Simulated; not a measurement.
The calculation's input:

```
crystal:
  periodic: [false, false, false]
  atoms:
    - { symbol: Ta, position_ang: [-0.119591, -0.131377, -0.061902] }
    - { symbol: Cl, position_ang: [2.295668, -0.40641, -0.242549] }
    - { symbol: F, position_ang: [0.241695, 0.344891, 1.738844] }
    - { symbol: Cl, position_ang: [-0.242154, -0.435536, -2.370747] }
    - { symbol: Cl, position_ang: [-1.735767, 1.509191, -0.122109] }
    - { symbol: F, position_ang: [-0.921033, -1.743364, 0.379927] }
    - { symbol: Br, position_ang: [1.653961, 3.15232, -1.002654] }
    - { symbol: H, position_ang: [2.68302, 2.063386, -0.84971] }
basis:
  gaussian: { orbitals: def2-SVP }
hamiltonian:
  xc: pbe
relax:
  f_tol: 0.03
  max_steps: 50
output:
  orbitals: {}
```

Command:

```sh
dft run input.yaml --threads 4 --pin off --max-ram 5120MiB --backend cpu --events-out ev --progress --plain --runs-dir out
```

The fields are those of the run's last geometry, not of the input's.

Core potentials replace the inner electrons of Ta.

The calculation used RKS PBE/def2-SVP.

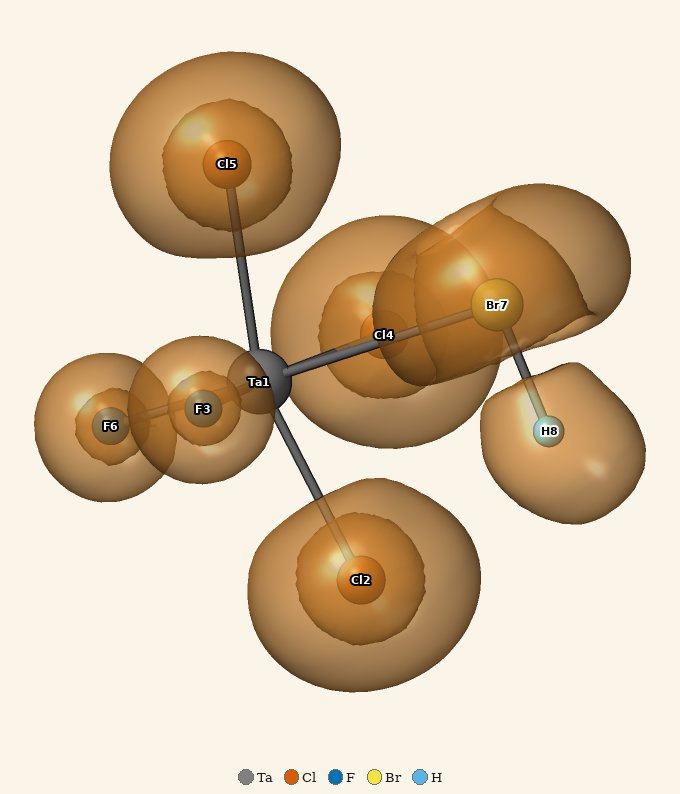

BrCl₃F₂HTa. Isosurface of the electron localisation function at 0.75 (orange), seen at a tilt. Only the valence region is drawn (cores and ρ < 0.01 e/Å³ removed).

Where are the electrons localised?

The surface consists of one region around a hydrogen nucleus, one region wrapped around Br (its valence shell), three regions wrapped around Cl (the valence shell of each) and two regions wrapped around F (the valence shell of each).

Values along some short contacts:
Ta–F (1.86 Å): the ELF peaks at about 0.80 in the valence shell of F, 0.5 Å from its nucleus, and drops to about 0.25 between the two atoms. Ta–Cl (2.34 Å): the ELF peaks at about 0.85 in the valence shell of Cl, 0.8 Å from its nucleus, and is about 0.35 at the midpoint.

Timing: the PBE/def2-SVP relaxation behind this (8 atoms in its input) took 35 s of wall time on 4 threads of Arm Neoverse V1, with a peak memory of 0.25 GiB. The host was shared, so the time is rough. The program was a development build.
